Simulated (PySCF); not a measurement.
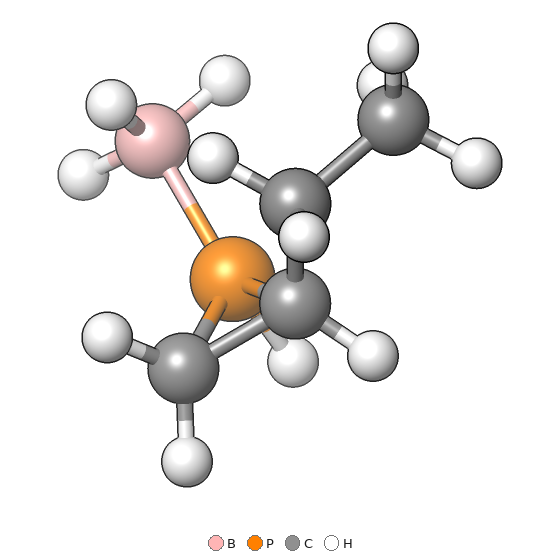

Structure of C₄H₁₂BP, SMILES [BH3-][P@@H+]1C[C@@H]1CC.

Vertical TDDFT excitations, CAM-B3LYP/def2-SVPD with PySCF 2.14.0, at a GFN2-xTB geometry (no frequency check), gas phase.

**Predict the low-lying singlet excitations and the spectrum.**

The lowest singlet lies at 6.96 eV (178 nm, f = 0.007); the brightest of the first 8 is S2 at 7.17 eV (173 nm), f = 0.175, mainly HOMO → LUMO+1 (81 %). No singlet lies below 3.1 eV (beyond 400 nm), so at this level no vertical transition falls in the visible.


```
state  E (eV)  λ (nm)      f          main character
   S1    6.96     178  0.007      HOMO → LUMO (72 %)
   S2    7.17     173  0.175    HOMO → LUMO+1 (81 %)
   S3    7.47     166  0.029  HOMO−1 → LUMO+1 (58 %)
   S4    7.70     161  0.007    HOMO−1 → LUMO (65 %)
   S5    7.75     160  0.007  HOMO−2 → LUMO+1 (33 %)
   S6    7.81     159  0.011    HOMO → LUMO+2 (54 %)
   S7    7.90     157  0.016    HOMO → LUMO+3 (63 %)
   S8    8.24     150  0.055    HOMO−2 → LUMO (29 %)
```

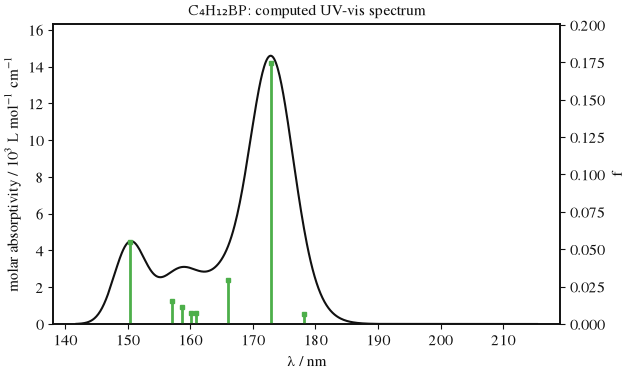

Only the first 8 singlet excitations are included; each is broadened by a Gaussian of 1/e half-width 0.20 eV. Sticks give oscillator strengths (right axis).

Caveats: the tight-binding geometry is rougher than a DFT one and adds to the error; one conformer of a flexible molecule; core orbitals are frozen in the response.

Cost: the TDDFT CAM-B3LYP/def2-SVPD run behind this (18 atoms in its input) took 41 s on one thread of Arm Neoverse V1, with a peak memory of 1 GiB. The host was shared with other jobs, which can slow a run.
